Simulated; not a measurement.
# Mo3Ru: one candidate of a structure search

Aim: relax a trial structure of Mo3Ru and see where it ends.

Computed with an electronic-structure code (DFT PBE, scalar-relativistic, plane waves, PAW, unless a step's input says otherwise).

**1. The starting structure**

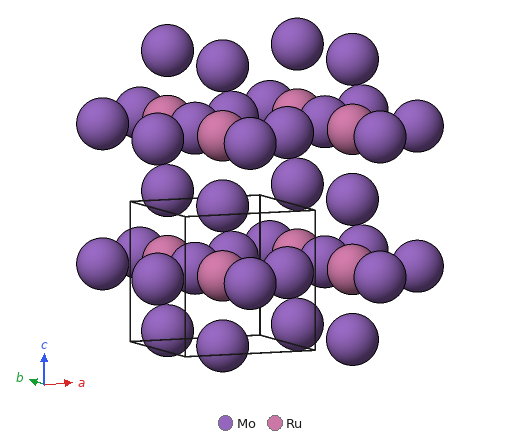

The starting structure, seen slightly off an axis (molybdenum purple, ruthenium pink). 2×2×2 cells are drawn. Atoms on the faces are drawn again on the opposite ones.

Structure file:

```
CELL_PARAMETERS angstrom
4.32398 0.00000 0.00000
0.00000 4.32398 0.00000
0.00000 0.00000 4.32398
ATOMIC_POSITIONS crystal
Mo 0.00000 0.50000 0.50000
Mo 0.50000 0.00000 0.50000
Mo 0.50000 0.50000 0.00000
Ru 0.50000 0.50000 0.50000
```

The cell is invented: random cell by space group and Wyckoff sites (Pm-3m, No. 221). The dimensions are guesses.

**2. A first look at the guess**

File input.yaml:

```yaml
crystal:
  lattice:
    - [4.32398358, 0.0, 0.0]
    - [0.0, 4.32398358, 0.0]
    - [0.0, 0.0, 4.32398358]
  atoms:
    - { symbol: Mo, position: [0.0, 0.5, 0.5] }
    - { symbol: Mo, position: [0.5, 0.0, 0.5] }
    - { symbol: Mo, position: [0.5, 0.5, 0.0] }
    - { symbol: Ru, position: [0.5, 0.5, 0.5] }
basis:
  ecutwfc: 420
kpoints:
  mp_grid: { grid: [4, 4, 4] }
hamiltonian:
  xc: pbe
scf:
  occupations: { method: gaussian, width: 0.1 }
  lower_state_search: "off"
output:
  forces: true
  stress: true
  eigenvalues: true
```

The run is started by

```sh
$ dft run input.yaml --threads 1 --pin off --max-ram 2560MiB --backend cpu --events-out ev --progress --plain --runs-dir out
```

The program printed (excerpt; [...] marks lines left out):

```text
Warning: RAYON_NUM_THREADS=1 ignored (pool sized by the plan → 1); use --threads N
[...]
Pseudopotentials: kind: paw
Pseudopotential: Mo, paw, valence charge 14, recommended cutoff 420 eV (normal), Mo.paw
Pseudopotential: Ru, paw, valence charge 16, recommended cutoff 420 eV (normal), Ru.paw
Functional definition: PBE
[...]
Crystal: 4 atoms, lattice volume = 80.845 Å³
Basis set: ecut = 420 eV, 1575 PW (Γ), exchange–correlation on 60×60×60 points (8 copies of the dense FFT grid, shifted against one another)
Bands: 35, of which v1, the nominal top of the filled ones, is band 29 counted from 1 (28 counted from 0)
Symmetry: 48 space group operations
Space group: Pm-3m (ITA 221), of the structure as read, at distance tolerance 4.3e-5 Å
[...]
SCF converged after 8 iterations
Free energy (F): -20733.901107 eV
[...]
E sigma→0 (E₀):  -20733.876845 eV
Entropy (-TS):   -0.048525 eV (-12.131 meV/atom)
Fermi energy:    15.132726 eV
[...]
--- Forces (eV/Å), atoms counted from 1 ---
  atom   1  Mo     0.00000000    -0.00000000    -0.00000000
  atom   2  Mo     0.00000000     0.00000000    -0.00000000
  atom   3  Mo     0.00000000    -0.00000000     0.00000000
  atom   4  Ru     0.00000000    -0.00000000    -0.00000000
[...]
--- Stress (GPa, compression-positive) ---
       50.347455       0.000000       0.000000
        0.000000      50.347455       0.000000
        0.000000       0.000000      50.347455
  P = ⅓ Tr σ = 50.3475 GPa (503.475 kbar)
--- Band table (eV; the first three rows and the last of 10) ---
[...]
```

Wall time 4.3 s (1 thread of Intel Xeon at 2.50GHz (Skylake/Cascade Lake), shared host); peak memory 0.35 GiB.

Read-out: pressure 50.3 GPa, largest force 0.00 eV/Å, gap on this mesh none (metal). A guess like this is first relaxed loosely on the coarse mesh.

(Part 1 of 3 ends here.)
